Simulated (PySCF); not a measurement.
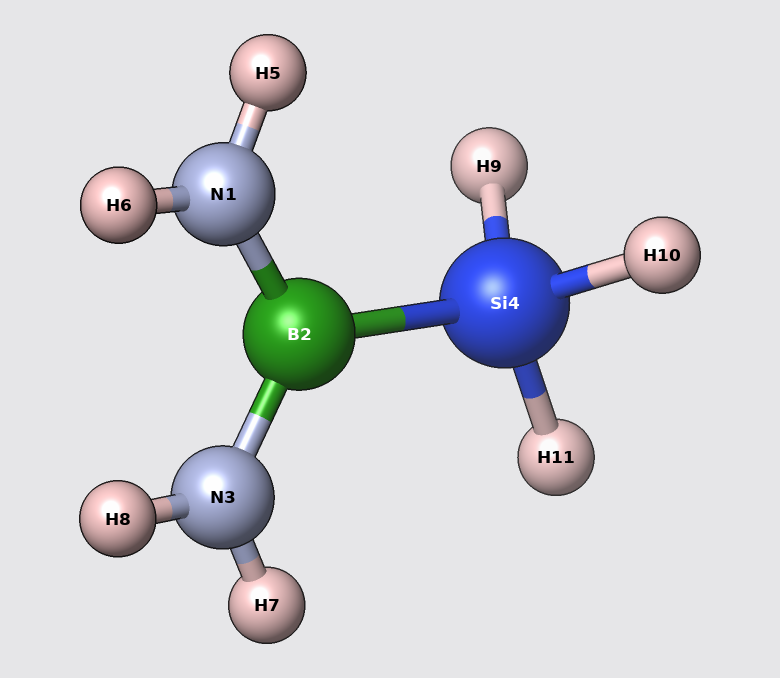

The geometry was computed by an optimisation with GFN2-xTB. No frequency run is at hand to confirm it as a minimum. Properties computed with B3LYP/pcJ-1 indirect spin-spin coupling, non-relativistic, gas phase (PySCF 2.14.0). Isotopes: 11B, 1H, 15N, 29Si.

Give the spin–spin coupling constants of these pairs, with the number of bonds between them: N1/B2, N1/H6, B2/N3, N3/H8, Si4/H10, Si4/H11, B2/H9, B2/H6, N3/H6, N3/H5, N3/H9, Si4/H8, Si4/H7, Si4/H6.

| pair | bonds apart | J (Hz) |
| --- | --- | --- |
| N1, B2 | 1 | −30.0 |
| N1, H6 | 1 | −83.7 |
| B2, N3 | 1 | −30.0 |
| N3, H8 | 1 | −83.3 |
| Si4, H10 | 1 | −177.8 |
| Si4, H11 | 1 | −178.6 |
| B2, H9 | 2 | 4.2 |
| B2, H6 | 2 | −0.6 |
| N3, H6 | 3 | −3.0 |
| N3, H5 | 3 | −6.1 |
| N3, H9 | 3 | −2.5 |
| Si4, H8 | 3 | −13.9 |
| Si4, H7 | 3 | −4.2 |
| Si4, H6 | 3 | −13.6 |

The geometry is semi-empirical. Around B, Si such bond lengths and angles can be off by a tenth of an ångström or more and by several degrees, and values that hang on the shape move with them.

Time and hardware: the B3LYP/pcJ-1 indirect spin-spin coupling run behind this (11 atoms in its input) took 20 s on one thread of Arm Neoverse V2, with a peak memory of 0.75 GiB. The host was shared, so the time is rough.
